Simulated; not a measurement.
**InAs (slab): density, localisation and related maps**

```cif
data_structure
_symmetry_space_group_name_H-M 'P 1'
_symmetry_Int_Tables_number 1
_cell_length_a 4.3354
_cell_length_b 4.3354
_cell_length_c 18.8391
_cell_angle_alpha 90.000
_cell_angle_beta 90.000
_cell_angle_gamma 120.000
_cell_volume 306.65
loop_
_atom_site_label
_atom_site_type_symbol
_atom_site_fract_x
_atom_site_fract_y
_atom_site_fract_z
_atom_site_occupancy
In1 In 0.33333 0.66667 0.27440 1
As1 As 0.66667 0.33333 0.23887 1
In2 In 0.66667 0.22222 0.52492 1
As2 As 0.33333 0.55556 0.48938 1
```

A point of a scan over the structure, not its minimum; PAW files of the earlier set (soft_1).

The calculation used DFT PBE+D3(BJ), scalar-relativistic, plane waves, PAW.

In a PAW calculation such maps are meaningful between the atoms, not at the nuclei.

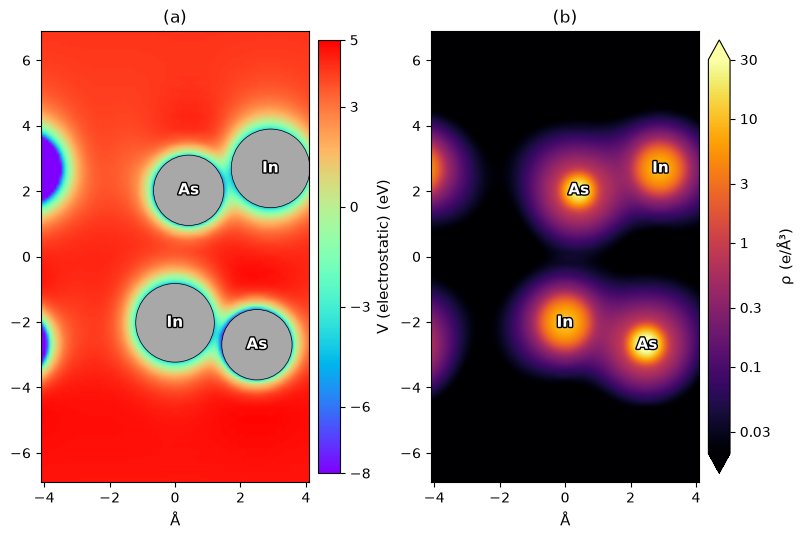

Figure 1. (a) electrostatic potential energy of an electron; (b) valence electron density on the (110) plane of the calculation cell, a cut from vacuum to vacuum. Grey discs cover the atomic cores in the potential map.

Q: What do the fields say about this system?

A: Atoms in the plane: In and As.
In–As (2.59 Å): the density is about 0.43 e/Å³ at the midpoint.
The density dies away to nearly zero in the vacuum.

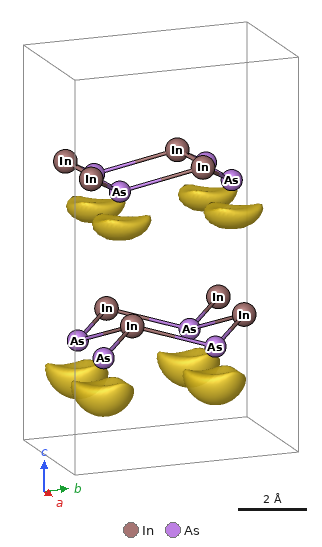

Figure 2. Isosurface of the electron localisation function at 0.75 (yellow), seen slightly off an axis. Core shells and regions of very low density are left out. Sticks mark near contacts.

Q: Where are the electrons localised?

A: At this value the surface marks out two lobes on As, pointing away from the bonds (lone pairs), counted in one cell of 4 atoms. Counts are for one cell; the picture repeats the cell along the surface. Profiles from the grid: In–As (2.59 Å): the ELF is about 0.55 at the midpoint.

Cost: the PBE+D3(BJ) single point behind this (4 atoms in its input) took 25 s on one thread of Arm Neoverse V2, with a peak memory of 0.49 GiB. The command was `dft run input.yaml --threads 1 --pin off --max-ram 3072MiB --backend cpu --events-out ev --progress --plain --runs-dir out`. The host was shared with other jobs. The program was a development build.
